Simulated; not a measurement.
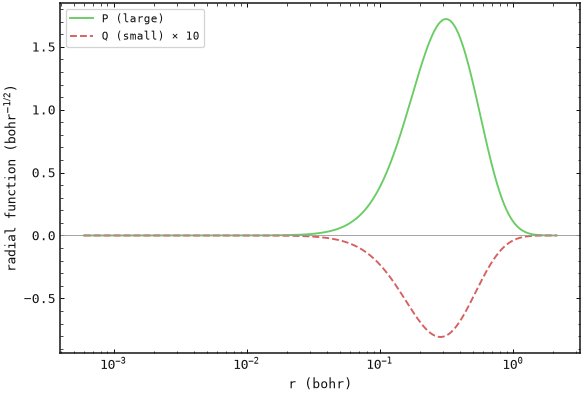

The Po³⁰⁺ ion; electrons: [Kr] 4d10 4f8 (4f5/2: 6, 4f7/2: 2). Computed with the in-house radial solver: Dirac Kohn-Sham, BLYP, spin-unpolarised, spherical densities, point nucleus.

The plot shows the large and small radial components of one occupied spinor.

Which spinor (n, l, j) is it?

It is 4f7/2. The spinor has κ = −4: the large component has l = 3 and 0 radial nodes, the small one has l = 4. The small component carries 0.21 % of the norm; ⟨r⟩ = 0.377 bohr and the eigenvalue is −1082 eV. The nodes of P give n − l − 1 and its extent picks the shell; Q has as many nodes as P for κ < 0 and one more for κ > 0.

Cost: the run behind this took 0.18 s of wall time on one thread (processor not recorded).
